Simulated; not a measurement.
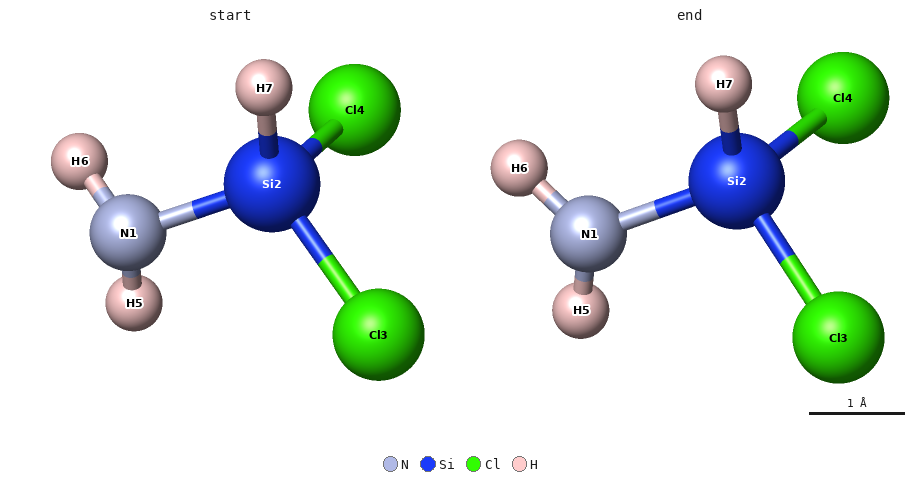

The structure of SiNH3Cl2 (coarse preliminary run) before (left) and after (right) a relaxation, at one scale.

The picture is a ball-and-stick view, seen at a tilt.

The start comes from a force field.

Computed with RKS PBE-D4/def2-SVP. (force threshold 0.03 eV/Å; at most 200 steps)

**Summarise the run.**

After 7 geometry steps the energy has fallen by 0.498 eV. Largest force component: 3.6 eV/Å at the start, 0.018 eV/Å at the end. Cl4 moves most after the best rigid fit: 0.33 Å. By element the largest moves are Cl 0.33 Å, H 0.32 Å, N 0.13 Å, Si 0.08 Å. Some distances before and after: Si2–Cl4 1.965 → 2.088 Å, N1–Si2 1.644 → 1.720 Å, Si2–Cl3 2.015 → 2.070 Å, N1–H6 1.063 → 1.024 Å. Among the angles between lasting bonds that change: H5–N1–H6 99.5° → 111.0°, Si2–N1–H5 109.1° → 119.3°, Si2–N1–H6 110.1° → 118.6°. The run took roughly 17 core-seconds on a shared host.
